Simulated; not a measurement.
# GeSiH6 (SMILES [SiH3][GeH3]) at HSE06/cc-pVDZ

What is the energy change on altering one bond length of GeSiH6 at HSE06/cc-pVDZ? 

The calculation is run with an electronic-structure code.

48 further runs of the same task are left out: 7 that didn't finish, 41 set aside as unsound or not needed. Runs told in other sessions of the task aren't counted.

### 1 Starting point

GeSiH6 has 8 atoms, charge 0, and is taken as a singlet. SMILES: `[SiH3][GeH3]`. Geometry: relaxed at PBE0-D4/def2-TZVP.

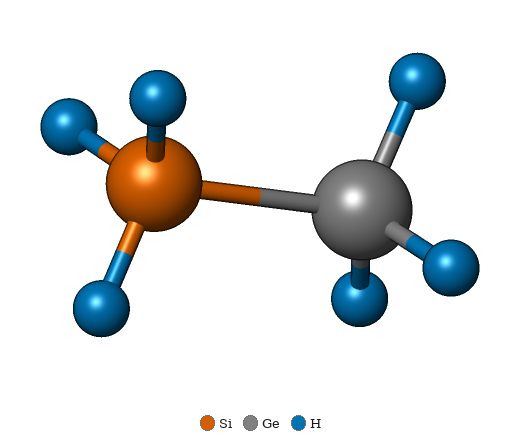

The structure, seen from a chosen angle (silicon orange, germanium grey, hydrogen blue).

### 2 The energy at HSE06/cc-pVDZ

The input, molecule.yaml:

```yaml
crystal:
  periodic: [false, false, false]
  atoms:
    - {symbol: Si, position_ang: [-0.516700, 0.386500, -1.010200]}
    - {symbol: Ge, position_ang: [0.529700, -0.393800, 0.977400]}
    - {symbol: H, position_ang: [-1.894900, 0.857200, -0.710900]}
    - {symbol: H, position_ang: [-0.590800, -0.708400, -2.013300]}
    - {symbol: H, position_ang: [0.260800, 1.514500, -1.587400]}
    - {symbol: H, position_ang: [0.619100, 0.733600, 2.019400]}
    - {symbol: H, position_ang: [1.954300, -0.890500, 0.679100]}
    - {symbol: H, position_ang: [-0.269300, -1.556200, 1.590100]}
basis:
  gaussian: {orbitals: cc-pVDZ}
hamiltonian: {xc: {name: HSE06}}
accuracy: high
output: {orbitals: {seedname: orbitals}}
```

Command:

```sh
$ dft run molecule.yaml --threads 1 --pin off --max-ram 3480MiB --events-out events.jsonl --progress --plain --runs-dir runs
```

The program printed:

```text
Warning: RAYON_NUM_THREADS=1 ignored (pool sized by the plan → 1); use --threads N
Functional definition: HSE06
  name "HSE06"
  parameter a = 0.25
  parameter omega = 0.11/bohr
  exchange = pbe_x - a*pbe_x_sr(omega) + a*exact_x_sr(omega)
  correlation = pbe_c
1748 factors; integrals over basis functions are off by at most 4.7e-9 eV
100 factors; integrals over basis functions are off by at most 1.2e-9 eV
mean field evaluation 1: about -64481.1018 eV, gradient 9.5e0 eV
mean field evaluation 2: about -64481.4212 eV, gradient 3.2e0 eV
mean field evaluation 4: about -64481.4579 eV, gradient 1.1e0 eV
mean field evaluation 8: about -64481.5399 eV, gradient 7.8e-3 eV
mean field evaluation 16: about -64481.5399 eV, gradient 6.7e-7 eV
mean field -64481.53986140 eV, -2369.6528827491 hartree, gradient 1.3e-8 eV, S^2 0.000000; 0 other end points of the search recorded, 0 dependent functions left out
reference -64481.53986502 eV, -2369.6528828818 hartree; 26, 26 occupied and 49, 49 virtual orbitals, 1748 factors
Total energy: -64481.53986502 eV, -2369.6528828818 hartree
```

It took 7.5 s on 1 thread of Arm Neoverse V1, shared host; peak memory 0.26 GiB.

### 3 The distorted shape

The input, job.yaml:

```yaml
crystal:
  periodic: [false, false, false]
  atoms:
    - {symbol: Si, position_ang: [-0.905431, -0.177473, -0.721614]}
    - {symbol: Ge, position_ang: [0.140969, -0.957773, 1.265986]}
    - {symbol: H, position_ang: [-2.283631, 0.293227, -0.422314]}
    - {symbol: H, position_ang: [-0.979531, -1.272373, -1.724714]}
    - {symbol: H, position_ang: [0.260800, 1.514500, -1.587400]}
    - {symbol: H, position_ang: [0.230369, 0.169627, 2.307986]}
    - {symbol: H, position_ang: [1.565569, -1.454473, 0.967686]}
    - {symbol: H, position_ang: [-0.658031, -2.120173, 1.878686]}
basis:
  gaussian:
    orbitals: cc-pVDZ
hamiltonian:
  xc: {name: HSE06}
accuracy: high
output: {orbitals: {seedname: orbitals}}
```

Command:

```sh
$ dft run job.yaml --threads 1 --pin off --max-ram 3480MiB --events-out events.jsonl --progress --plain --runs-dir runs
```

The program printed:

```text
Warning: RAYON_NUM_THREADS=1 ignored (pool sized by the plan → 1); use --threads N
[... 6 set-up lines as earlier in the session ...]
1726 factors; integrals over basis functions are off by at most 4.5e-9 eV
102 factors; integrals over basis functions are off by at most 1.3e-9 eV
mean field evaluation 1: about -64479.2681 eV, gradient 8.7e0 eV
mean field evaluation 2: about -64479.5019 eV, gradient 3.3e0 eV
mean field evaluation 4: about -64479.5611 eV, gradient 3.5e-1 eV
mean field evaluation 8: about -64479.6302 eV, gradient 2.7e-2 eV
mean field evaluation 16: about -64479.6302 eV, gradient 7.2e-6 eV
mean field -64479.63024162 eV, -2369.5827055163 hartree, gradient 4.4e-9 eV, S^2 0.000000; 0 other end points of the search recorded, 0 dependent functions left out
reference -64479.63024530 eV, -2369.5827056515 hartree; 26, 26 occupied and 49, 49 virtual orbitals, 1726 factors
Total energy: -64479.63024530 eV, -2369.5827056515 hartree
```

It took 8.7 s on 1 thread of Arm Neoverse V1, shared host; peak memory 0.25 GiB.

### 4 Results

At HSE06/cc-pVDZ:

| quantity | value |
| --- | --- |
| first shape: total energy | -2369.65288 Eh |
| first shape: HOMO energy | -7.87 eV |
| first shape: LUMO energy | 0.32 eV |
| first shape: HOMO–LUMO gap | 8.19 eV |
| distorted shape: total energy | -2369.58271 Eh |
| distorted shape: HOMO energy | -7.42 eV |
| distorted shape: LUMO energy | -2.00 eV |
| distorted shape: HOMO–LUMO gap | 5.41 eV |
| energy change with the Si1–H5 bond stretched from 1.487 to 2.230 Å | 1.910 eV |

In words: With the Si1–H5 bond stretched from 1.487 to 2.230 Å the energy rises by 1.91 eV (184 kJ/mol). The first shape isn't relaxed at this level, so the change isn't measured from a minimum.
